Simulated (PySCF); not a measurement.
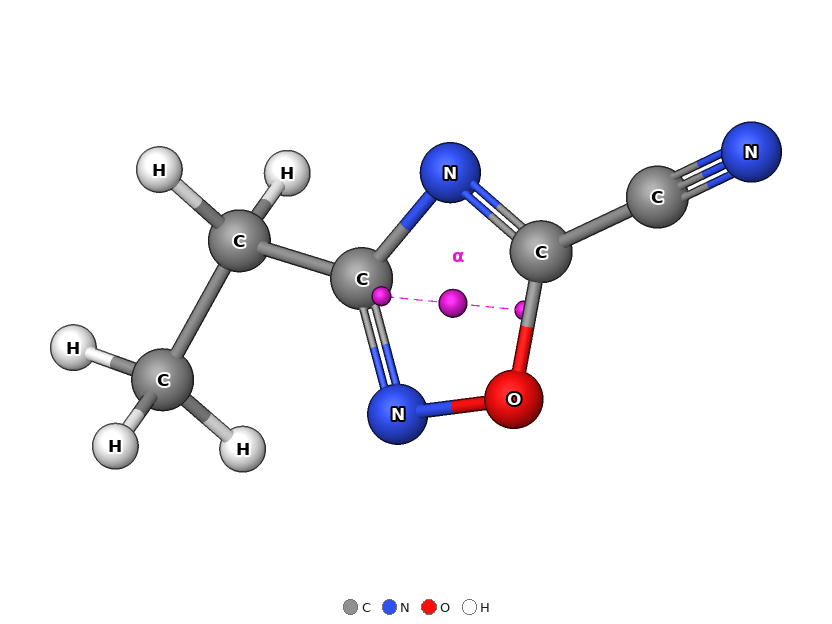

The small points mark where nucleus-independent chemical shifts (NICS) were computed: at the centre of each lettered ring and 1 Å above and below it. The geometry was computed by an optimisation with GFN2-xTB. No frequency run is at hand to confirm it as a minimum. Method: GIAO PBE0/pcSseg-1 NMR shielding, non-relativistic, gas phase (PySCF 2.14.0).

Give NICS(0), NICS(1) and the out-of-plane component NICS(1)zz for each ring (means of the two sides).

| ring | members | NICS(0) | NICS(1) | NICS(1)zz |
| --- | --- | --- | --- | --- |
| α | C2N2O | −11.9 | −11.5 | −28.0 |

Values in ppm.

Question: What do the values say about the ring currents?

Answer: Ring α: diatropic, as in an aromatic ring. NICS is one index among several.

The PBE0/pcSseg-1 NMR shielding run behind this (14 atoms in its input) took 31 s of wall time on one thread of Arm Neoverse V1, with a peak memory of 0.79 GiB. The host was shared with other jobs, which can slow a run.
